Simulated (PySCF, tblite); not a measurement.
**C₆H₈BF₂N: geometry, infrared bands and NMR shifts**

What infrared bands and NMR shifts should C₆H₈BF₂N (`C=N[C@]12C[C@](B(F)F)(C1)C2`) show?

Programs: tblite 0.8.0 and PySCF 2.14.0, with density-fitted response routines of our own. Each step states its level of theory. These are calculated values for one molecule in the gas phase, unless marked as measured. Atoms count from 0, in the outputs and in this text.

## 1. Starting geometry

18 atoms, charge 0, multiplicity 1; geometry from: force field or distance geometry start.

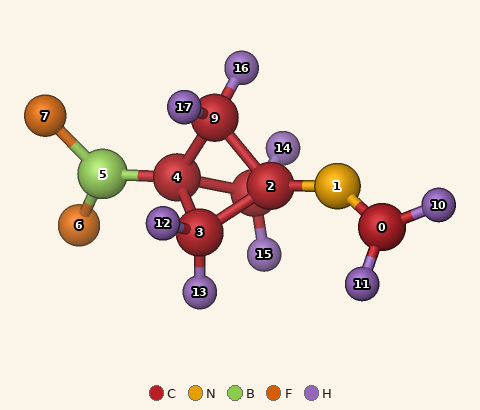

As it starts; carbon red, nitrogen amber, boron green, fluorine orange, hydrogen purple, atoms numbered; sticks join atoms by distance.

## 2. Geometry optimisation with GFN2-xTB

The job: settings as JSON, then the geometry in Å.

```
{"job": {"kind": "relax", "xc": "GFN2-xTB", "basis": "xTB"}, "charge": 0, "multiplicity": 1}
C      3.032300    -0.567600     0.058500
N      1.965100    -0.245400    -0.539600
C      0.705500    -0.055400    -0.353900
C     -0.140100     0.163600     0.843200
C     -1.159000     0.189500    -0.279900
B     -2.594300     0.394000    -0.143300
F     -3.532300    -0.629700     0.252000
F     -3.219500     1.673100    -0.435100
C     -0.427700    -0.980700    -0.832600
C     -0.152900     1.046900    -0.975700
H      3.967700    -0.625900    -0.496700
H      2.981700    -0.780800     1.127400
H     -0.107500     1.138700     1.357100
H     -0.353300    -0.718500     1.488700
H     -0.417800    -1.141500    -1.909100
H     -0.448600    -1.893200    -0.174700
H     -0.108400     1.014700    -2.071800
H      0.000200     2.024600    -0.495900
```

The run is started by

```console
$ OMP_NUM_THREADS=1 python probes_run.py task.json out
```

The driver reads the jobs from task.json and runs them one after another.

Standard output:

```text
step      E/eV     max force
  0    -829.81431    6.069
  1    -830.78512    5.466
  2    -830.92418    3.809
  3    -831.15975    1.114
  4    -831.23980    0.650
  5    -831.30471    0.709
  6    -831.34692    0.479
  7    -831.36616    0.307
  8    -831.37644    0.240
  9    -831.38145    0.211
 10    -831.38619    0.225
 11    -831.39136    0.237
 12    -831.39736    0.245
 13    -831.40428    0.287
 14    -831.41318    0.289
 15    -831.42461    0.376
 16    -831.43690    0.329
 17    -831.44578    0.175
 18    -831.45064    0.175
 19    -831.45488    0.158
 20    -831.46000    0.207
 21    -831.46487    0.182
 22    -831.46842    0.163
 23    -831.47057    0.110
 24    -831.47191    0.080
 25    -831.47291    0.066
 26    -831.47376    0.064
 27    -831.47460    0.072
 28    -831.47552    0.072
 29    -831.47651    0.096
 30    -831.47747    0.095
 31    -831.47841    0.078
 32    -831.47937    0.090
 33    -831.48034    0.093
 34    -831.48119    0.073
 35    -831.48188    0.062
 36    -831.48253    0.061
 37    -831.48336    0.091
 38    -831.48439    0.095
 39    -831.48542    0.094
 40    -831.48625    0.073
 41    -831.48691    0.063
 42    -831.48752    0.074
 43    -831.48819    0.056
 44    -831.48886    0.071
 45    -831.48946    0.056
 46    -831.48988    0.052
 47    -831.49012    0.030
 48    -831.49023    0.022
 49    -831.49029    0.017
 50    -831.49034    0.017
 51    -831.49039    0.021
 52    -831.49043    0.023
 53    -831.49048    0.015
 54    -831.49053    0.019
 55    -831.49060    0.024
 56    -831.49069    0.039
 57    -831.49080    0.046
 58    -831.49093    0.038
 59    -831.49107    0.029
 60    -831.49118    0.027
 61    -831.49130    0.034
 62    -831.49145    0.039
 63    -831.49169    0.045
 64    -831.49200    0.053
 65    -831.49227    0.040
 66    -831.49240    0.032
 67    -831.49247    0.031
 68    -831.49253    0.025
 69    -831.49259    0.023
 70    -831.49263    0.014
 71    -831.49266    0.014
 72    -831.49269    0.013
 73    -831.49270    0.011
 74    -831.49272    0.013
 75    -831.49274    0.013
 76    -831.49276    0.014
 77    -831.49280    0.015
 78    -831.49283    0.012
 79    -831.49286    0.015
 80    -831.49288    0.013
 81    -831.49290    0.013
 82    -831.49293    0.015
 83    -831.49295    0.018
 84    -831.49298    0.018
 85    -831.49300    0.012
 86    -831.49302    0.008
```

Step by step: (not every step is listed)

```tsv
step	energy from step 0 (eV)	largest force (eV/Å)
0	0.0000	6.0692
1	-0.9708	5.4660
2	-1.1099	3.8093
3	-1.3454	1.1140
4	-1.4255	0.6497
5	-1.4904	0.7085
6	-1.5326	0.4793
7	-1.5519	0.3069
8	-1.5621	0.2405
15	-1.6103	0.3759
22	-1.6541	0.1632
29	-1.6622	0.0965
36	-1.6682	0.0613
43	-1.6739	0.0559
50	-1.6760	0.0174
57	-1.6765	0.0462
64	-1.6777	0.0526
71	-1.6784	0.0142
78	-1.6785	0.0123
81	-1.6786	0.0132
82	-1.6786	0.0151
83	-1.6786	0.0183
84	-1.6787	0.0175
85	-1.6787	0.0116
86	-1.6787	0.0082
```

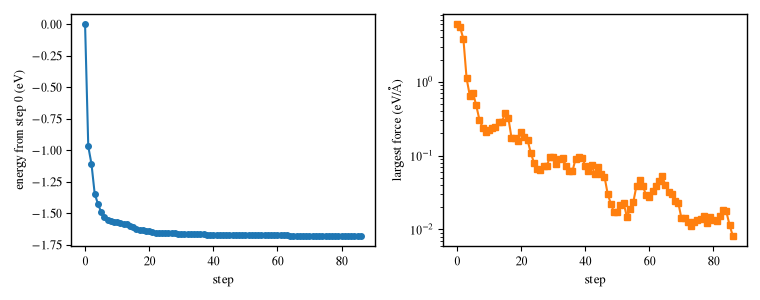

Energy and largest force along the relaxation.

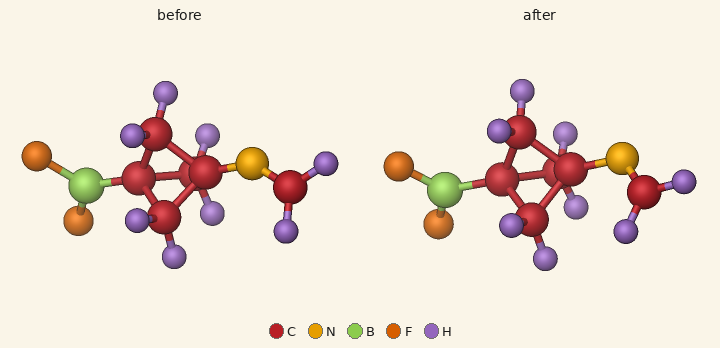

Before and after, at one scale.

Close pairs (by a distance rule), those that changed most:

```tsv
bond	before (Å)	after (Å)	change (Å)
B5–F7	1.453	1.318	-0.135
B5–F6	1.444	1.319	-0.125
N1–C2	1.287	1.401	+0.113
C4–B5	1.456	1.562	+0.105
C2–C3	1.482	1.550	+0.068
C4–C8	1.486	1.552	+0.066
C4–C9	1.494	1.548	+0.055
C3–C4	1.517	1.560	+0.044
```

The next job starts from the end point, and lists it.

## 3. Vibrational analysis with GFN2-xTB

The job: settings as JSON, then the geometry in Å.

```
{"job": {"kind": "ir", "xc": "GFN2-xTB", "basis": "xTB"}, "charge": 0, "multiplicity": 1}
C      2.900366    -0.449333     0.188029
N      2.073855    -0.362390    -0.750173
C      0.715964    -0.127655    -0.498842
C     -0.049066     0.061675     0.835794
C     -1.126836     0.183147    -0.285699
B     -2.651262     0.432597    -0.056392
F     -3.476478    -0.508449     0.358922
F     -3.226351     1.606087    -0.230434
C     -0.440702    -1.042401    -0.946033
C     -0.103457     1.053317    -1.055786
H      3.935511    -0.633401    -0.059312
H      2.648363    -0.352713     1.248179
H      0.149853     0.968577     1.402847
H     -0.135976    -0.803492     1.489244
H     -0.587547    -1.158805    -2.016124
H     -0.532114    -1.994388    -0.429465
H     -0.220876     1.100337    -2.134681
H      0.117993     2.033608    -0.641318
```

Standard output:

```text
mode    cm-1     km/mol
  1       8.1      0.34
  2      69.5      1.28
  3      90.5      2.25
  4     114.2     10.75
  5     219.2      6.49
  6     282.0      5.07
  7     308.6      6.06
  8     407.9      2.05
  9     453.4      3.32
 10     542.1     18.86
 11     553.6      3.50
 12     573.0     54.70
 13     584.6     24.16
 14     676.6      6.34
 15     701.6      2.11
 16     862.4     15.56
 17     890.8      1.88
 18     934.8      3.65
 19     938.5      0.12
 20     972.5      0.17
 21     983.4      8.57
 22    1034.7     10.28
 23    1047.1     28.55
 24    1048.1      0.83
 25    1091.3      9.47
 26    1102.2      2.96
 27    1118.9      7.30
 28    1142.0      2.19
 29    1148.5      0.55
 30    1154.3      1.41
 31    1168.8     47.89
 32    1194.6    155.81
 33    1264.8    383.62
 34    1288.2     27.46
 35    1361.8    304.29
 36    1419.8      5.01
 37    1481.9      1.05
 38    1485.0      0.22
 39    1526.9      6.98
 40    1736.5     30.58
 41    2896.7     76.16
 42    3000.8     18.00
 43    3006.1     41.20
 44    3014.6    105.41
 45    3017.1     10.41
 46    3021.6     19.23
 47    3025.8     74.66
 48    3074.5     23.36
```

The strongest bands and the atoms that carry them (share of the mass-weighted mode):

```tsv
cm⁻¹	km/mol	atoms
573	54.7	B5 41 %, F7 15 %, F6 15 %
1169	47.9	C2 24 %, H10 15 %, H11 12 %, C0 12 %
1195	155.8	B5 24 %
1265	383.6	B5 73 %, F7 13 %, F6 13 %
1362	304.3	C4 40 %, B5 22 %, C2 19 %
2897	76.2	H11 93 %
3015	105.4	H17 53 %, H15 22 %
3026	74.7	H16 67 %, H14 26 %
```

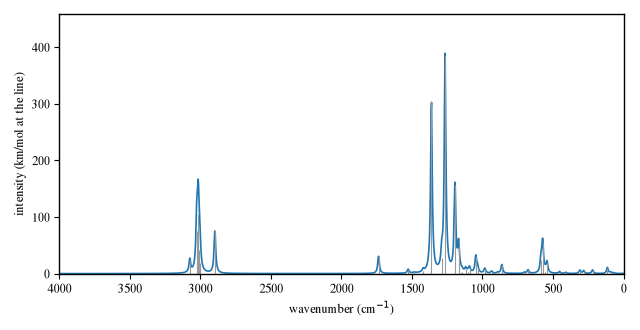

The infrared spectrum from these modes, unscaled. Lines are broadened to a width of 14 cm⁻¹ (Lorentzian).

## 4. Shielding tensors: PBE0/pcSseg-1

The job, as its differences from that of step 3:

```diff
@@ -1,2 +1,2 @@
-{"job": {"kind": "ir", "xc": "GFN2-xTB", "basis": "xTB"}, "charge": 0, "multiplicity": 1}
+{"job": {"kind": "nmr", "xc": "PBE0", "basis": "pcSseg-1"}, "charge": 0, "multiplicity": 1}
 C      2.900366    -0.449333     0.188029
```

With the program's defaults for keys left out, this is: GIAO PBE0/pcSseg-1 NMR shielding, non-relativistic, gas phase.

Standard output:

```text
coarse grid: 15800 points
cycle   1  E = -512.0022761420  dE =  1.685e+00  |g| = 6.766e-01  |ddm| = 3.924e+00
cycle   2  E = -511.9355047145  dE =  6.677e-02  |g| = 9.558e-01  |ddm| = 1.021e+00
cycle   3  E = -512.0847628231  dE = -1.493e-01  |g| = 1.002e-01  |ddm| = 5.967e-01
cycle   4  E = -512.0862701376  dE = -1.507e-03  |g| = 5.778e-02  |ddm| = 1.120e-01
cycle   5  E = -512.0869711956  dE = -7.011e-04  |g| = 1.276e-02  |ddm| = 5.464e-02
cycle   6  E = -512.0870039325  dE = -3.274e-05  |g| = 3.253e-03  |ddm| = 1.213e-02
cycle   7  E = -512.0870059387  dE = -2.006e-06  |g| = 7.219e-04  |ddm| = 2.842e-03
final grid: 155632 points
cycle   8  E = -512.1552030949  dE = -8.130e-05  |g| = 9.069e-03  |ddm| = 4.850e-02
cycle   9  E = -512.1551873732  dE =  1.572e-05  |g| = 1.216e-02  |ddm| = 1.906e-02
cycle  10  E = -512.1552229904  dE = -3.562e-05  |g| = 1.708e-03  |ddm| = 1.122e-02
cycle  11  E = -512.1552235874  dE = -5.970e-07  |g| = 5.560e-04  |ddm| = 1.535e-03
cycle  12  E = -512.1552236479  dE = -6.049e-08  |g| = 1.716e-04  |ddm| = 5.288e-04
cycle  13  E = -512.1552236540  dE = -6.112e-09  |g| = 3.635e-05  |ddm| = 1.792e-04
cycle  14  E = -512.1552236542  dE = -2.567e-10  |g| = 9.829e-06  |ddm| = 3.325e-05
converged SCF energy = -512.1552236542

GIAO shielding tensors (ppm)
atom      isotropic    diamagn.    paramagn.     s11        s22        s33       span
  0 C       31.417     254.852    -223.435    -68.105     30.666    131.690    199.795
  1 N     -149.704     326.774    -476.478   -513.669   -177.330    241.886    755.555
  2 C      124.882     243.520    -118.638     93.507    108.088    173.050     79.543
  3 C      134.156     251.411    -117.256    123.094    132.746    146.627     23.532
  4 C      168.137     259.474     -91.337    158.577    165.209    180.625     22.048
  5 B       74.253     192.778    -118.525     49.757     81.523     91.481     41.724
  6 F      246.372     467.666    -221.294     67.171    294.995    376.952    309.781
  7 F      242.775     466.917    -224.142     64.229    292.349    371.748    307.519
  8 C      128.958     252.695    -123.737    123.678    125.677    137.518     13.841
  9 C      130.613     253.063    -122.449    124.186    128.505    139.149     14.964
 10 H       24.366      27.725      -3.359     22.818     24.263     26.016      3.198
 11 H       24.068      31.723      -7.655     20.962     23.666     27.575      6.613
 12 H       29.810      32.696      -2.885     26.119     27.559     35.752      9.633
 13 H       29.784      32.748      -2.964     26.080     27.635     35.636      9.555
 14 H       29.419      32.210      -2.791     25.932     27.219     35.104      9.172
 15 H       29.856      32.524      -2.668     26.535     27.573     35.459      8.924
 16 H       29.454      32.337      -2.883     26.049     27.199     35.115      9.065
 17 H       29.928      32.603      -2.675     26.610     27.579     35.595      8.985
```

Run time: 2.1 min. Hardware: 1 thread of Intel Xeon at 2.50GHz, shared host; peak memory 0.93 GiB.

Shifts follow as δ = σ(reference) − σ, with reference shieldings (ppm) from runs at the same level and on the same kind of geometry: ¹H TMS 31.72, ¹³C TMS 186.9, ¹⁹F CFCl3 170.9, ¹⁵N NH3 267.7, ¹¹B BF3·OEt2 100.1. The references are single molecules in the gas phase, so shifts against H2O, NH3, PH3, H3PO4 or CFCl3 are not on the usual liquid scales and can be off by tens of ppm. Atoms listed in one row are averaged.

```tsv
atoms	environment	σ (ppm)	δ (ppm)	δ scaled to CDCl3
C0	C=N carbon	31.4	155.5	149.9
C2	fully substituted sp3 carbon bonded to N	124.9	62.0	58.6
C3, C8, C9	sp3 CH2 in a ring	131.2	55.7	52.4
C4	fully substituted sp3 carbon bonded to B	168.1	18.8	16.4
H11	hydrogen on a C=N carbon	24.07	7.65	7.32
H10	hydrogen on a C=N carbon	24.37	7.35	7.04
H12, H13, H14, H15, H16, H17	hydrogen on an sp3 CH2 in a ring	29.71	2.01	2.00
N1	imine nitrogen	-149.7	417.4	–
B5	boron bonded to C, 2 F	74.3	25.8	–
F6, F7	fluorine bonded to B	244.6	-73.6	–
```

The scaled column applies a straight-line fit of computed shieldings to shifts measured in CDCl3, and one for carbons that bear F (root-mean-square error 0.16 ppm for H, 1.9 ppm for C).

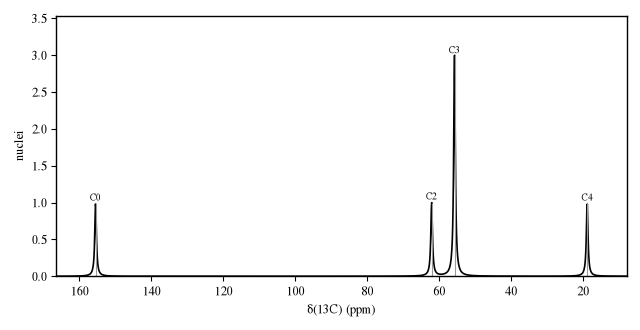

¹³C lines at the computed shifts, without couplings. Lines are broadened to a width of 0.55 ppm (Lorentzian).

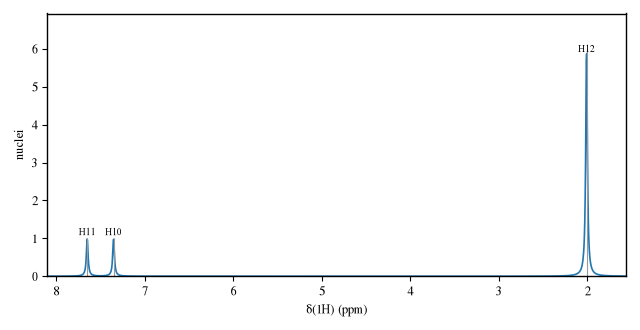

¹H lines at the computed shifts, without couplings. Lines are broadened to a width of 0.02 ppm (Lorentzian).

Charges from the same density, by scheme (e):

```tsv
atoms	Mulliken	IAO	Hirshfeld	ESP fit
C0	0.00	-0.12	0.01	0.20
N1	-0.38	-0.25	-0.15	-0.65
C2	-0.04	0.14	0.06	0.76
C3, C8, C9	-0.07	-0.26	-0.07	-0.38
C4	-0.50	-0.14	-0.06	-0.14
B5	0.75	0.72	0.31	0.82
F6, F7	-0.28	-0.31	-0.14	-0.33
```

Mulliken charges:

C0 0.00; N1 -0.38; C2 -0.04; C3 -0.11; C4 -0.50; B5 0.75; F6 -0.29; F7 -0.28; C8 -0.05; C9 -0.05; H10 0.12; H11 0.10; H12 0.12; H13 0.12; H14 0.12; H15 0.12; H16 0.12; H17 0.12

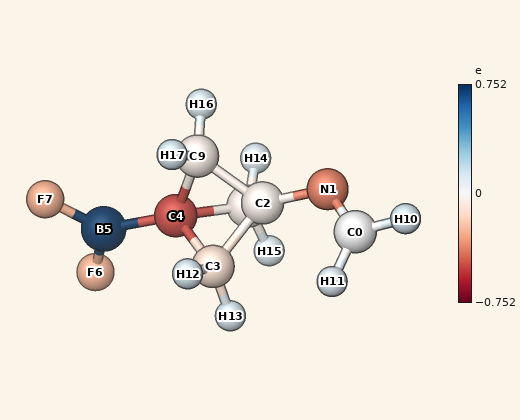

Mulliken charges, as colours on the atoms.

Mayer bond orders: C0–N1 1.95, N1–C2 1.02, C2–C3 0.91, C3–C4 0.94, C4–B5 0.96, B5–F6 1.14, B5–F7 1.14, C4–C8 0.93, C4–C9 0.92, C8–C2 0.92, C9–C2 0.93.

Ring of atoms C2, C3, C4, C8: NICS(0) -12.8, NICS(1) -17.4, NICS(1)zz -13.4 ppm (means of both faces; NICS(1) differs between them: -30.3 and -4.6).

The two faces differ (NICS(1)zz -3.5 and -23.2 ppm).

In rings of three or four atoms NICS is ruled by the nearby σ bonds, so it says little on aromaticity.

Ring of atoms C2, C3, C4, C9: NICS(0) -12.9, NICS(1) -17.3, NICS(1)zz -13.1 ppm (means of both faces; NICS(1) differs between them: -29.9 and -4.6).

The two faces differ (NICS(1)zz -22.4 and -3.8 ppm).

In rings of three or four atoms NICS is ruled by the nearby σ bonds, so it says little on aromaticity.

## 5. Summary of results

| quantity | value |
| --- | --- |
| strongest single infrared mode (GFN2-xTB) | 1265 cm⁻¹, 384 km/mol |
| zero-point energy (GFN2-xTB) | 84.4 kcal/mol |
| ¹³C shifts against TMS (PBE0/pcSseg-1, means over atoms taken as alike) | 155.5, 62.0, 55.7, 18.8 ppm |
| ¹H shifts against TMS (PBE0/pcSseg-1, means over atoms taken as alike) | 7.65, 7.35, 2.01 ppm |
| ¹⁵N shifts against NH3 (PBE0/pcSseg-1) | 417.4 ppm |
| ¹¹B shifts against BF3·OEt2 (PBE0/pcSseg-1) | 25.8 ppm |
| ¹⁹F shifts against CFCl3 (PBE0/pcSseg-1, means over atoms taken as alike) | -73.6 ppm |

**Reading.** Over 86 steps the energy fell by 1.679 eV; of the close pairs, B5–F7 changed most, 1.453 to 1.318 Å. No mode is imaginary among the 48: a minimum at this level. The strongest single mode, at 1265 cm⁻¹, moves mainly B5. GFN2-xTB is a fitted tight-binding method: band positions and strengths are rough. Its intensities can rank the bands wrongly. At PBE0/pcSseg-1: The largest span, 756 ppm, is at N1, where the paramagnetic term is -476 ppm.
